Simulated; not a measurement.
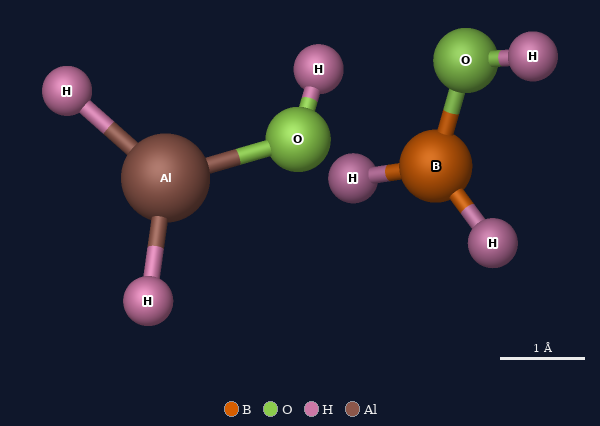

Fig. 1: The starting structure (ball-and-stick view, seen at a tilt). Sticks mark near contacts. Bond lengths as drawn: Al–H 1.58 Å, Al–O 1.70 Å, B–H 1.19 Å, B–O 1.35 Å and H–O 0.95 Å.

**Nudged elastic band, with input and output: AlBH₆O₂ (part 1 of 2)**

AlBH₆O₂, computed with RHF/6-31G*.

The run did not end well. It belongs to a series of runs on one base structure; here: band between the two ends.

### Output
```
Engine: dft, x86_64-unknown-linux-gnu
Functional definition: HF
  exchange = exact_x
  correlation = 0
810 factors; integrals over basis functions are off by at most 4.5e-4 eV
mean field evaluation 1: about -11421.1481 eV, gradient 4.5e1 eV
mean field evaluation 2: about -11421.2003 eV, gradient 4.5e1 eV
mean field evaluation 4: about -11425.1757 eV, gradient 2.9e0 eV
mean field evaluation 8: about -11425.2107 eV, gradient 2.3e-1 eV
mean field -11425.21082724 eV, -419.8687536152 hartree, gradient 1.7e-5 eV, S^2 0.000000; 0 other end points of the search recorded, 0 dependent functions left out
the calculation of the forces begins
reference -11425.21082724 eV, -419.8687536152 hartree; 20, 20 occupied and 56, 56 virtual orbitals, 810 factors
804 factors; integrals over basis functions are off by at most 6.6e-4 eV
mean field evaluation 16: about -11426.0720 eV, gradient 3.4e0 eV
mean field -11426.11035046 eV, -419.9018104835 hartree, gradient 2.4e-5 eV, S^2 0.000000; 0 other end points of the search recorded, 0 dependent functions left out
[... from here on the field's lines of each further geometry are left out, up to the last ...]
NEB iter   1: max|band force component| = 8.887e1 eV/Å  barrier→ = 12.5765 eV  barrier← = 13.4760 eV  Δτ_max = 0.2000 Å  (231 SCF iters)
NEB iter   2: max|band force component| = 1.798e1 eV/Å  barrier→ = 4.0768 eV  barrier← = 4.9763 eV  Δτ_max = 0.1985 Å  (158 SCF iters)
NEB iter   3: max|band force component| = 9.871e0 eV/Å  barrier→ = 3.5759 eV  barrier← = 4.4754 eV  Δτ_max = 0.1978 Å  (154 SCF iters)
NEB iter   4: max|band force component| = 4.039e0 eV/Å  barrier→ = 3.0012 eV  barrier← = 3.9007 eV  Δτ_max = 0.1988 Å  (154 SCF iters)
NEB iter   5: max|band force component| = 2.386e0 eV/Å  barrier→ = 2.5014 eV  barrier← = 3.4009 eV  Δτ_max = 0.1992 Å  (155 SCF iters)
NEB iter   6: max|band force component| = 1.133e0 eV/Å  barrier→ = 2.2287 eV  barrier← = 3.1282 eV  Δτ_max = 0.1998 Å  (156 SCF iters)
NEB iter   7: max|band force component| = 1.836e0 eV/Å  barrier→ = 2.0800 eV  barrier← = 2.9795 eV  Δτ_max = 0.1004 Å  (154 SCF iters)
NEB iter   8: max|band force component| = 1.295e0 eV/Å  barrier→ = 1.9239 eV  barrier← = 2.8234 eV  Δτ_max = 0.1005 Å  (156 SCF iters)
NEB iter   9: max|band force component| = 1.801e0 eV/Å  barrier→ = 1.5624 eV  barrier← = 2.4619 eV  Δτ_max = 0.0500 Å  (157 SCF iters)
NEB iter  10: max|band force component| = 1.592e0 eV/Å  barrier→ = 1.3872 eV  barrier← = 2.2867 eV  Δτ_max = 0.1005 Å  (160 SCF iters)
NEB iter  11: max|band force component| = 1.646e0 eV/Å  barrier→ = 1.1379 eV  barrier← = 2.0375 eV  Δτ_max = 0.0999 Å  (158 SCF iters)
NEB iter  12: max|band force component| = 1.733e0 eV/Å  barrier→ = 0.9013 eV  barrier← = 1.8009 eV  Δτ_max = 0.1004 Å  (156 SCF iters)
NEB iter  13: max|band force component| = 1.356e0 eV/Å  barrier→ = 0.6697 eV  barrier← = 1.5693 eV  Δτ_max = 0.0999 Å  (157 SCF iters)
NEB iter  14: max|band force component| = 8.383e-1 eV/Å  barrier→ = 0.4720 eV  barrier← = 1.3715 eV  Δτ_max = 0.1006 Å  (162 SCF iters)
NEB iter  15: max|band force component| = 5.376e-1 eV/Å  barrier→ = 0.3652 eV  barrier← = 1.2648 eV  Δτ_max = 0.1007 Å  (160 SCF iters)
NEB iter  16: max|band force component| = 6.232e-1 eV/Å  barrier→ = 0.4349 eV  barrier← = 1.3345 eV  Δτ_max = 0.0508 Å  (157 SCF iters)
NEB iter  17: max|band force component| = 5.293e-1 eV/Å  barrier→ = 0.4292 eV  barrier← = 1.3288 eV  Δτ_max = 0.0504 Å  (161 SCF iters)
NEB iter  18: max|band force component| = 3.310e-1 eV/Å  barrier→ = 0.4426 eV  barrier← = 1.3422 eV  CI = image 2  Δτ_max = 0.1012 Å  (160 SCF iters)
NEB iter  19: max|band force component| = 4.115e-1 eV/Å  barrier→ = 0.4290 eV  barrier← = 1.3285 eV  CI = image 2  Δτ_max = 0.1006 Å  (161 SCF iters)
NEB iter  20: max|band force component| = 4.445e-1 eV/Å  barrier→ = 0.4029 eV  barrier← = 1.3024 eV  CI = image 2  Δτ_max = 0.0997 Å  (161 SCF iters)
NEB iter  21: max|band force component| = 5.792e-1 eV/Å  barrier→ = 0.3823 eV  barrier← = 1.2819 eV  CI = image 2  Δτ_max = 0.1990 Å  (164 SCF iters)
NEB iter  22: max|band force component| = 1.107e0 eV/Å  barrier→ = 0.3667 eV  barrier← = 1.2662 eV  CI = image 2  Δτ_max = 0.1988 Å  (159 SCF iters)
NEB iter  23: max|band force component| = 1.733e0 eV/Å  barrier→ = 0.4106 eV  barrier← = 1.3101 eV  CI = image 2  Δτ_max = 0.2000 Å  (161 SCF iters)
NEB iter  24: max|band force component| = 3.066e0 eV/Å  barrier→ = 0.6783 eV  barrier← = 1.5778 eV  CI = image 2  Δτ_max = 0.1008 Å  (157 SCF iters)
NEB iter  25: max|band force component| = 3.037e0 eV/Å  barrier→ = 0.8845 eV  barrier← = 1.7840 eV  CI = image 2  Δτ_max = 0.2000 Å  (160 SCF iters)
NEB iter  26: max|band force component| = 3.344e0 eV/Å  barrier→ = 1.8145 eV  barrier← = 2.7140 eV  CI = image 2  Δτ_max = 0.1018 Å  (163 SCF iters)
NEB iter  27: max|band force component| = 2.821e0 eV/Å  barrier→ = 1.7438 eV  barrier← = 2.6434 eV  CI = image 2  Δτ_max = 0.2000 Å  (159 SCF iters)
NEB iter  28: max|band force component| = 1.899e0 eV/Å  barrier→ = 1.4776 eV  barrier← = 2.3772 eV  CI = image 2  Δτ_max = 0.1662 Å  (155 SCF iters)
NEB iter  29: max|band force component| = 8.053e-1 eV/Å  barrier→ = 1.3649 eV  barrier← = 2.2644 eV  CI = image 2  Δτ_max = 0.1986 Å  (157 SCF iters)
NEB iter  30: max|band force component| = 4.863e-1 eV/Å  barrier→ = 1.3343 eV  barrier← = 2.2339 eV  CI = image 2  Δτ_max = 0.1582 Å  (158 SCF iters)
NEB iter  31: max|band force component| = 7.930e-1 eV/Å  barrier→ = 1.3273 eV  barrier← = 2.2268 eV  CI = image 2  Δτ_max = 0.0802 Å  (156 SCF iters)
NEB iter  32: max|band force component| = 8.781e-1 eV/Å  barrier→ = 1.3265 eV  barrier← = 2.2260 eV  CI = image 2  Δτ_max = 0.0396 Å  (157 SCF iters)
NEB iter  33: max|band force component| = 1.769e-1 eV/Å  barrier→ = 1.3239 eV  barrier← = 2.2234 eV  CI = image 2  Δτ_max = 0.0794 Å  (161 SCF iters)
NEB iter  34: max|band force component| = 3.616e-1 eV/Å  barrier→ = 1.3209 eV  barrier← = 2.2204 eV  CI = image 2  Δτ_max = 0.0396 Å  (161 SCF iters)
NEB iter  35: max|band force component| = 6.953e-2 eV/Å  barrier→ = 1.3178 eV  barrier← = 2.2174 eV  CI = image 2  Δτ_max = 0.0789 Å  (161 SCF iters)
NEB iter  36: max|band force component| = 1.609e-1 eV/Å  barrier→ = 1.3158 eV  barrier← = 2.2153 eV  CI = image 2  Δτ_max = 0.0399 Å  (164 SCF iters)
NEB iter  37: max|band force component| = 2.715e-1 eV/Å  barrier→ = 1.3135 eV  barrier← = 2.2131 eV  CI = image 2  Δτ_max = 0.0198 Å  (153 SCF iters)
NEB iter  38: max|band force component| = 1.096e-1 eV/Å  barrier→ = 1.3125 eV  barrier← = 2.2120 eV  CI = image 2  Δτ_max = 0.0395 Å  (149 SCF iters)
NEB iter  39: max|band force component| = 9.764e-2 eV/Å  barrier→ = 1.3103 eV  barrier← = 2.2099 eV  CI = image 2  Δτ_max = 0.0397 Å  (140 SCF iters)
NEB iter  40: max|band force component| = 6.277e-1 eV/Å  barrier→ = 1.3080 eV  barrier← = 2.2075 eV  CI = image 2  Δτ_max = 0.0199 Å  (153 SCF iters)
NEB iter  41: max|band force component| = 2.293e-1 eV/Å  barrier→ = 1.3067 eV  barrier← = 2.2062 eV  CI = image 2  Δτ_max = 0.0396 Å  (149 SCF iters)
NEB iter  42: max|band force component| = 4.381e-2 eV/Å  barrier→ = 1.3038 eV  barrier← = 2.2034 eV  CI = image 2  Δτ_max = 0.0590 Å  (145 SCF iters)
NEB iter  43: max|band force component| = 6.247e-2 eV/Å  barrier→ = 1.2990 eV  barrier← = 2.1985 eV  CI = image 2  Δτ_max = 0.0295 Å  (155 SCF iters)
NEB iter  44: max|band force component| = 7.673e-2 eV/Å  barrier→ = 1.2964 eV  barrier← = 2.1959 eV  CI = image 2  Δτ_max = 0.0148 Å  (148 SCF iters)
NEB iter  45: max|band force component| = 7.265e-2 eV/Å  barrier→ = 1.2951 eV  barrier← = 2.1946 eV  CI = image 2  Δτ_max = 0.0148 Å  (132 SCF iters)
NEB iter  46: max|band force component| = 7.748e-2 eV/Å  barrier→ = 1.2937 eV  barrier← = 2.1932 eV  CI = image 2  Δτ_max = 0.0148 Å  (126 SCF iters)
NEB iter  47: max|band force component| = 8.135e-2 eV/Å  barrier→ = 1.2922 eV  barrier← = 2.1918 eV  CI = image 2  Δτ_max = 0.0148 Å  (125 SCF iters)
NEB iter  48: max|band force component| = 1.704e-1 eV/Å  barrier→ = 1.2908 eV  barrier← = 2.1903 eV  CI = image 2  Δτ_max = 0.0074 Å  (134 SCF iters)
NEB iter  49: max|band force component| = 8.704e-2 eV/Å  barrier→ = 1.2901 eV  barrier← = 2.1896 eV  CI = image 2  Δτ_max = 0.0148 Å  (125 SCF iters)
NEB iter  50: max|band force component| = 9.159e-2 eV/Å  barrier→ = 1.2886 eV  barrier← = 2.1881 eV  CI = image 2  Δτ_max = 0.0148 Å  (129 SCF iters)
NEB iter  51: max|band force component| = 9.565e-2 eV/Å  barrier→ = 1.2871 eV  barrier← = 2.1866 eV  CI = image 2  Δτ_max = 0.0148 Å  (134 SCF iters)
NEB iter  52: max|band force component| = 9.986e-2 eV/Å  barrier→ = 1.2855 eV  barrier← = 2.1851 eV  CI = image 2  Δτ_max = 0.0148 Å  (128 SCF iters)
NEB iter  53: max|band force component| = 1.038e-1 eV/Å  barrier→ = 1.2840 eV  barrier← = 2.1835 eV  CI = image 2  Δτ_max = 0.0295 Å  (121 SCF iters)
NEB iter  54: max|band force component| = 1.110e-1 eV/Å  barrier→ = 1.2808 eV  barrier← = 2.1803 eV  CI = image 2  Δτ_max = 0.0590 Å  (120 SCF iters)
NEB iter  55: max|band force component| = 1.202e-1 eV/Å  barrier→ = 1.2742 eV  barrier← = 2.1737 eV  CI = image 2  Δτ_max = 0.0295 Å  (138 SCF iters)
NEB iter  56: max|band force component| = 2.232e-1 eV/Å  barrier→ = 1.2708 eV  barrier← = 2.1703 eV  CI = image 2  Δτ_max = 0.0148 Å  (136 SCF iters)
NEB iter  57: max|band force component| = 1.230e-1 eV/Å  barrier→ = 1.2691 eV  barrier← = 2.1687 eV  CI = image 2  Δτ_max = 0.0295 Å  (147 SCF iters)
NEB iter  58: max|band force component| = 1.258e-1 eV/Å  barrier→ = 1.2657 eV  barrier← = 2.1652 eV  CI = image 2  Δτ_max = 0.0590 Å  (140 SCF iters)
NEB iter  59: max|band force component| = 1.300e-1 eV/Å  barrier→ = 1.2588 eV  barrier← = 2.1584 eV  CI = image 2  Δτ_max = 0.0590 Å  (145 SCF iters)
the calculation of the forces begins
reference -11425.47525295 eV, -419.8784710806 hartree; 20, 20 occupied and 56, 56 virtual orbitals, 812 factors
these checks for a lower state are left out or cut short: starts, cluster_reference, orbital_swaps, neighbouring_geometries, increment
806 factors; integrals over basis functions are off by at most 4.9e-4 eV
mean field -11426.05000161 eV, -419.8995927042 hartree, gradient 1.0e-5 eV, S^2 0.000000; 0 other end points of the search recorded, 0 dependent functions left out
the calculation of the forces begins
reference -11426.05000161 eV, -419.8995927042 hartree; 20, 20 occupied and 56, 56 virtual orbitals, 806 factors
NEB iter  60: max|band force component| = 2.081e-1 eV/Å  barrier→ = 1.2520 eV  barrier← = 2.1515 eV  CI = image 2  Δτ_max = 0.0295 Å  (145 SCF iters)
```

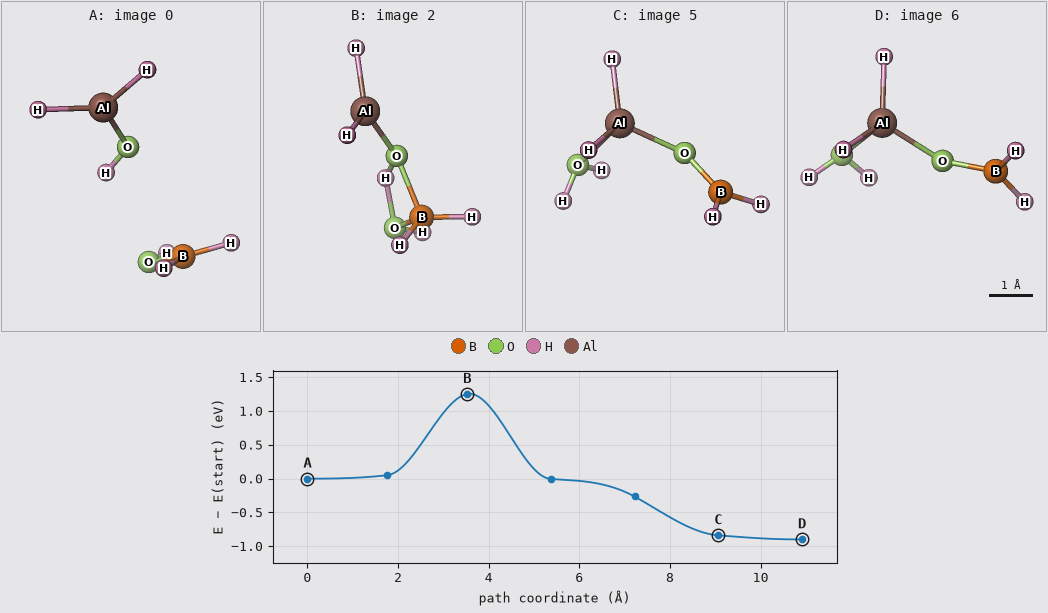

Fig. 2: Images of the last band (counted from 0; ball-and-stick, seen at a tilt) above the energy along the path; the line is a cubic interpolation that uses the forces. The highest image is number 2, 1.252 eV above the start and 2.152 eV above the end (the climbing image); the end lies 0.900 eV below the start. The path is 10.91 Å long. The band had not converged after 60 iterations.

Cost: the run behind this (10 atoms in its input) lasted 9.1 min of wall time on one thread of Intel Xeon Platinum 8259CL (Skylake/Cascade Lake), with a peak memory of 0.18 GiB. Launch command: `dft run input.yaml --threads 1 --pin off --max-ram 2048MiB --backend cpu --events-out ev --progress --plain --runs-dir out`. The host was shared, so the time is rough. The program was a development build.
